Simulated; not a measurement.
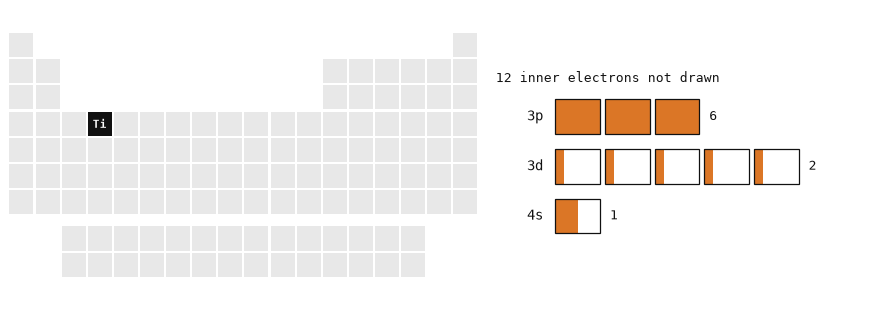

Left, the place of titanium in the periodic table; right, the outer shells as the input fills them: a box for each of the 2l + 1 orbitals, shaded by the share of the shell that is filled, with the electron count at the right.

Atomic calculation, with input and output: Ti⁺

System: Ti⁺ (Z = 22, 21 electrons) in the configuration [Ar] 3d2 4s1 (high spin).
Method: non-relativistic Kohn-Sham, SCAN, spin-polarised, spherical densities, point nucleus (the in-house radial solver).

Input:
```
Z 22
configuration 1s1 1s1 2s2 2p6 3s2 3p6 3d2 4s1
relativity non-relativistic
functional scan,scan
spin polarised
nucleus point
```

Energies in input and log are in hartree, lengths in bohr.

Hardware: 1 thread of Intel Xeon, 108 GiB of memory available, shared host.

Launched within a batch (the task file carries these settings):
```bash
python <driver script> task.json out
```

Output:
```
1s      1   1.0000        -178.74466607
2s      1   1.0000         -20.06595434
2p      1   3.0000         -16.75836701
3s      1   1.0000          -2.66003710
3p      1   3.0000          -1.77259397
3d      1   2.0000          -0.44863538
4s      1   1.0000          -0.40906132
1s      2   1.0000        -178.74372552
2s      2   1.0000         -20.03625534
2p      2   3.0000         -16.73577392
3s      2   1.0000          -2.56933162
3p      2   3.0000          -1.68230336
3d      2   0.0000          -0.34255007
4s      2   0.0000          -0.27724647
Etot -849.153601595955
Ekin 848.4116976311061
Encl -2005.516604251932
Eh 349.82313601357066
Exc -41.871830988699806
err 1.2506673850143802e-06
it 20
```

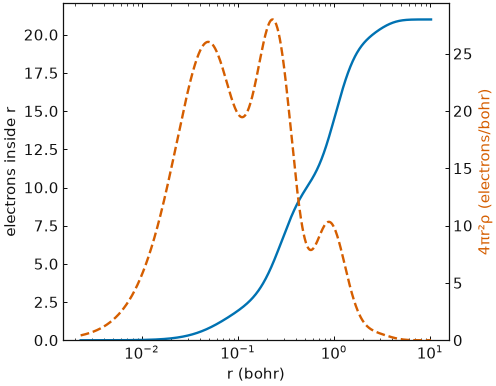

The number of electrons inside radius r (solid) and the radial density 4πr²ρ (dashed). The count levels off at 21 electrons. Half of them lie within 0.579 bohr, 90 % within 1.76 bohr and 99 % within 4.07 bohr. The radial density has minima at 0.110 and 0.571 bohr, where the count stands at 2.1 and 10.4; these part the shells that the density resolves.

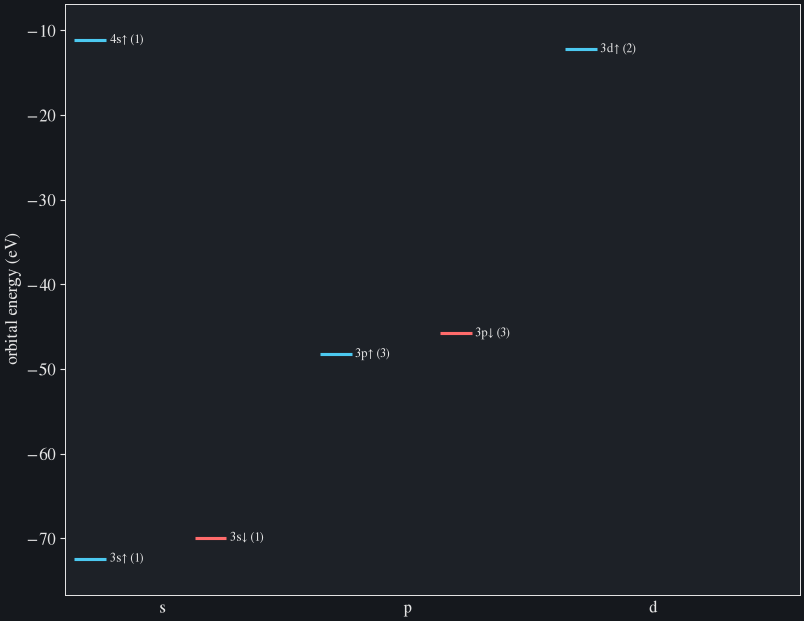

The outer levels are drawn by angular momentum (occupations in brackets, up spins at the left of each column and down spins at the right). The highest occupied level is 4s up at −11.1 eV. From the top down the occupied levels run 4s up (−11.1 eV), 3d up (−12.2 eV), 3p down (−45.8 eV), 3p up (−48.2 eV), 3s down (−69.9 eV), 3s up (−72.4 eV). The largest exchange splitting (down less up) among the shells drawn in both spins is that of 3s, 2.47 eV.

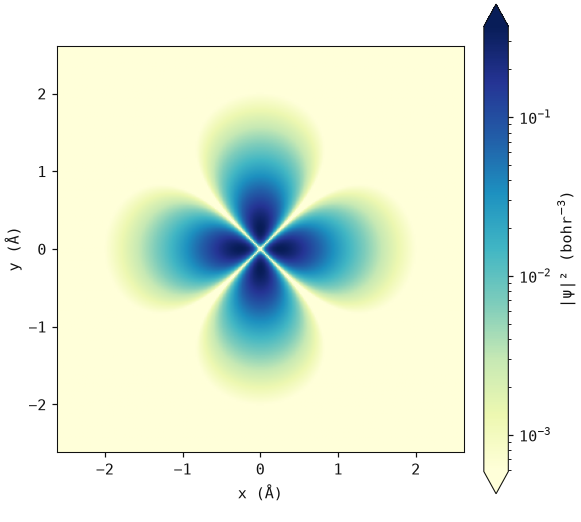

The 3d(x²−y²) orbital of up spin. The radial function comes from the spherical calculation and is multiplied by a real spherical harmonic; the overall sign is chosen so that the largest lobe of P(r) is positive. In the xy plane through the nucleus, the colour gives |ψ|² on a logarithmic scale. (1 bohr = 0.529 Å.) It has two nodal planes at 45° to x and y and no radial node. The maximum of P² lies at 0.977 bohr, ⟨r⟩ = 1.51 bohr, 90 % of the charge lies within 2.64 bohr, and the eigenvalue is −12.2 eV, with 2 electrons in the shell for this spin.

Key numbers:

- outcome: converged
- total energy: −849.153602 hartree
- kinetic energy: 848.411698 hartree
- electron–nucleus energy: −2005.5166 hartree
- Hartree energy: 349.823136 hartree
- exchange–correlation energy: −41.871831 hartree
- radius at density 0.001 e/bohr³: 4.17 bohr
- SCF iterations: 20

The run behind this took 0.19 s on one thread of Intel Xeon Platinum 8559C. The machine was shared with other jobs, which can slow a run.
